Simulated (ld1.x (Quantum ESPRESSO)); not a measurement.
Zr, norm-conserving Troullier–Martins (Kleinman–Bylander form), made with ld1.x (Quantum ESPRESSO) 7.5 (PBE, scalar-relativistic). Core [Ar] 3d10 4s2, reference 4p6 4d2 5s1.75 5p0.25. Waves: 5s (bound): rc 3.00 bohr; 4p (bound): rc 1.45 bohr; 4d (bound): rc 2.85 bohr. Local part: all-electron potential smoothed inside 1.25 bohr (lloc = -1). Core correction: a·sin(br)/r model core, default radius (core density twice the valence density).

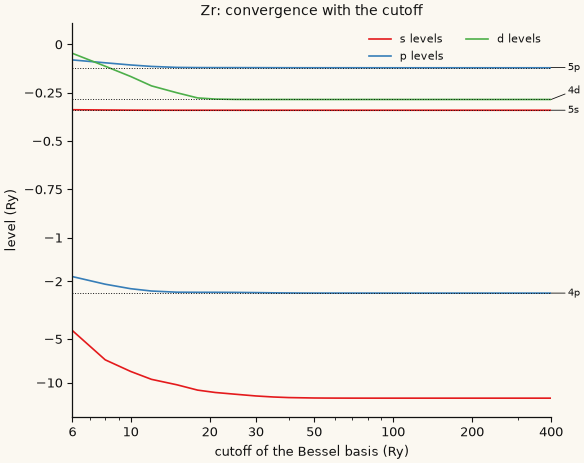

The pseudo-atom Hamiltonian at the reference potential is diagonalised in spherical Bessel functions (20 bohr box) up to the cutoff. Curves: the lowest levels of each channel that holds a bound state. Dotted lines: the all-electron valence levels.

> Check the spectrum for spurious states.

Ghost state below the valence levels: s at -173.8 eV. A ghost is a curve that settles on no dotted line: a bound state with no counterpart among the valence levels. In Ry: s -12.78.

> Read the all-electron valence levels.

5s: -0.34 Ry; 4p: -2.41 Ry; 5p: -0.12 Ry; 4d: -0.28 Ry.

> From which cutoff on does the ghost show?

The lowest s curve lies clearly below the lowest valence level of its channel already at the lowest cutoff, 6 Ry, and ends at -12.78 Ry.

The run behind this took 2.1 s of wall time on one thread (processor not recorded).
